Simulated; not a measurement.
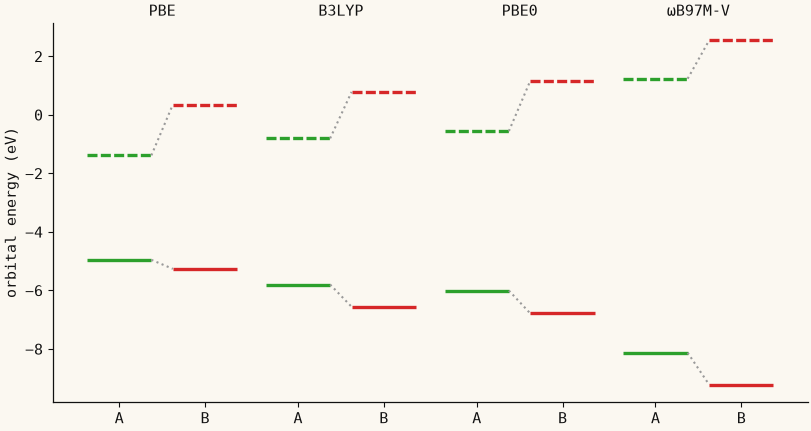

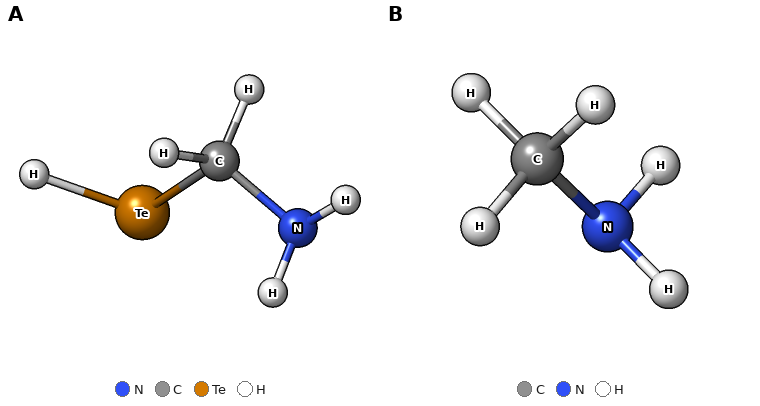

One change: A, CH₅NTe (SMILES NC[TeH]), becomes B, CH₅N (SMILES CN). TeH on C is replaced by H. HOMO (solid) and LUMO (dashed) computed in def2-TZVPP at PBE0-D4/def2-TZVP geometries, both minima by their frequencies, gas phase. Empty levels above zero depend strongly on the basis.

**What does the change do to HOMO and LUMO?**

PBE: the HOMO falls by 0.31 eV, the LUMO rises by 1.74 eV, and the separation goes from 3.57 to 5.61 eV. B3LYP: the HOMO falls by 0.76 eV, the LUMO rises by 1.59 eV, and the separation goes from 5.00 to 7.34 eV. PBE0: the HOMO falls by 0.78 eV, the LUMO rises by 1.72 eV, and the separation goes from 5.45 to 7.96 eV. ωB97M-V: the HOMO falls by 1.09 eV, the LUMO rises by 1.31 eV, and the separation goes from 9.36 to 11.76 eV.

**Do the functionals agree on the effect?**

They agree on the direction for both levels; the HOMO shift lies between −1.09 and −0.31 eV and the LUMO shift between 1.31 and 1.74 eV, while the separations themselves differ by up to 6.1 eV between functionals.

Caveats: core potentials past krypton; spin-orbit coupling is left out, and with Te it can shift these values.
